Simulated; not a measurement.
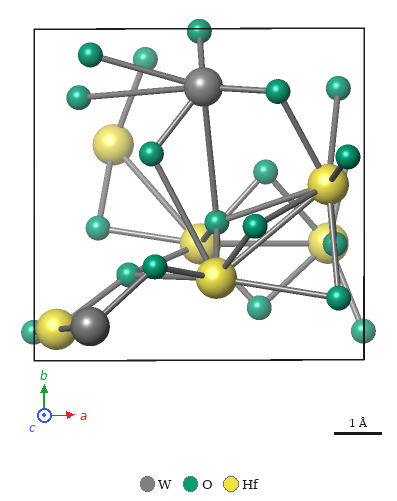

Starting frame of a dynamics run of an amorphous cell of composition Hf3WO9 (26 atoms in the cell). It starts from the last geometry of an earlier run, with fresh velocities. Style: ball-and-stick. Shown: the simulation cell, along the c axis. Bonds to atoms that aren't drawn are left out.

Theory: DFT PBE, scalar-relativistic, plane waves, PAW.

Input file:
```yaml
crystal:
  lattice:
    - [7.035453, 0.012944, -0.028723]
    - [0.012944, 7.079294, -0.126634]
    - [-0.028723, -0.126634, 7.170252]
  atoms:
    - { symbol: W, position: [0.1693302941, 0.1028610478, 0.9612240791] }
    - { symbol: W, position: [0.5125498285, 0.8243460223, 0.719284687] }
    - { symbol: O, position: [0.682201888, 0.157846225, 0.2228861693] }
    - { symbol: O, position: [0.6696050318, 0.4035753855, 0.925784694] }
    - { symbol: O, position: [0.9511387227, 0.6116823998, 0.0009836083] }
    - { symbol: O, position: [0.7389188124, 0.8097603076, 0.8125539444] }
    - { symbol: O, position: [0.9231609912, 0.1862391805, 0.7912973491] }
    - { symbol: O, position: [0.3658950923, 0.2822869297, 0.9181389007] }
    - { symbol: O, position: [0.3367209631, 0.9079178691, 0.108450701] }
    - { symbol: O, position: [0.9220174235, 0.8186145699, 0.4650161708] }
    - { symbol: O, position: [0.1933695712, 0.3997702226, 0.1677656761] }
    - { symbol: O, position: [0.5004138737, 0.9921806737, 0.5414105632] }
    - { symbol: O, position: [0.1699535074, 0.9220518007, 0.7450967374] }
    - { symbol: O, position: [0.9978741254, 0.0862751759, 0.1606608922] }
    - { symbol: O, position: [0.9124177325, 0.3487729883, 0.5076747737] }
    - { symbol: O, position: [0.1351648274, 0.7932145989, 0.4776681037] }
    - { symbol: O, position: [0.2862113894, 0.2581789129, 0.4374889689] }
    - { symbol: O, position: [0.553740024, 0.4156787051, 0.5387391245] }
    - { symbol: O, position: [0.7015308935, 0.5672102011, 0.220270875] }
    - { symbol: O, position: [0.3549551006, 0.6228853045, 0.7494746008] }
    - { symbol: Hf, position: [0.552183889, 0.2473892533, 0.7212088542] }
    - { symbol: Hf, position: [0.2392449387, 0.6507354643, 0.0078548017] }
    - { symbol: Hf, position: [0.8909445316, 0.3515822395, 0.1230271143] }
    - { symbol: Hf, position: [0.0676483606, 0.0947810607, 0.5352732825] }
    - { symbol: Hf, position: [0.5037754046, 0.3511150371, 0.2305016988] }
    - { symbol: Hf, position: [0.8914683957, 0.5290573512, 0.7004499878] }
  symmetry: { detect: false }
basis:
  ecutwfc: 420
  xc_grid: 1
kpoints:
  mp_grid: { grid: [1, 1, 1], shift: [0.0, 0.0, 0.0] }
hamiltonian:
  xc: pbe
scf:
  occupations: { method: fermi_dirac, width: 0.1861 }
  lower_state_search: "off"
  convergence: { dr2_threshold: 1.0e-05 }
output:
  forces: true
  stress: true
md:
  timestep: 2.0
  n_steps: 71
  ensemble: nvt_langevin
  friction: 0.03
  temperature: 2160.0
  initial_velocities: maxwell_boltzmann
  seed: 41590
```

Run as
```bash
dft run input.yaml --threads 2 --pin off --max-ram 5120MiB --backend cpu --events-out ev --progress --plain --runs-dir out
```

Predict how the run goes.

Answer. The mean temperature in the second half is 2383 K (standard deviation 294 K). The potential energy still changes at the end, so equilibrium isn't shown. The potential energy in the second half lies on average 186 meV per atom below the first frame. The mean pressure there is 8.0 GPa. Root-mean-square distances from the starting positions over the second half, with the common drift of all atoms taken out: O 0.65 Å, Hf 0.41 Å, W 0.41 Å. The run lasts only 142 fs, too short to tell vibration from diffusion.

Along the run (each row but the first and the last is the mean over the interval that it begins):

```tsv
time (fs)	potential energy (meV/atom)	T (K)	p (GPa)
0.0	0.0	2077	4.1
14.0	-94.6	2135	10.6
28.0	-96.5	2465	11.5
42.0	-118.8	2572	8.0
56.0	-132.8	2735	13.2
70.0	-107.4	2518	7.5
84.0	-120.4	2346	3.8
98.0	-235.0	2649	8.6
112.0	-240.7	2266	10.9
126.0	-219.1	2246	9.4
140.0	-160.0	2128	10.2
```

The paths of the atoms:

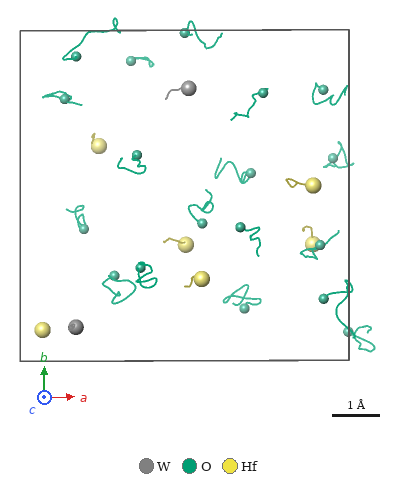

Limits of the set-up: the periodic images lie only 7.0 Å apart, so the values are limited by the cell's size.

Cost: 3.5 min on 2 threads of Intel(R) Xeon(R) Platinum 8259CL CPU @ 2.50GHz (Skylake/Cascade Lake), on a shared host, peak memory 0.6 GiB.
